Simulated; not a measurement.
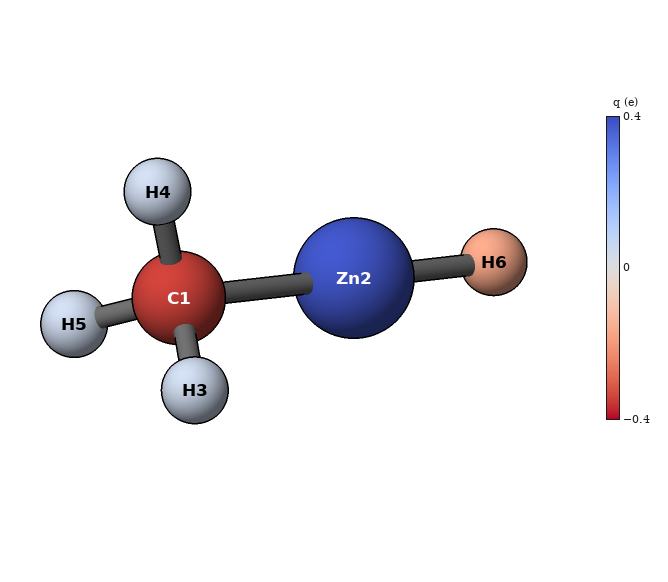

Atoms are coloured by their Mulliken charges. Computed geometry: PBE-D4/def2-SVP optimisation. No frequency run is at hand to confirm it as a minimum. Properties computed with RKS PBE-D4/def2-SVP.

List the Mulliken charges.

| atom | value (e) |
| --- | --- |
| C1 | −0.34 |
| Zn2 | 0.38 |
| H3 | 0.04 |
| H4 | 0.04 |
| H5 | 0.04 |
| H6 | −0.17 |

Mulliken values depend strongly on the basis set and can even reverse the polarity of a bond.

Timing: the run behind this (6 atoms in its input) took 4 s of wall time on 4 threads of Arm Neoverse V2. The host was shared, so the time is rough. The program was a development build.
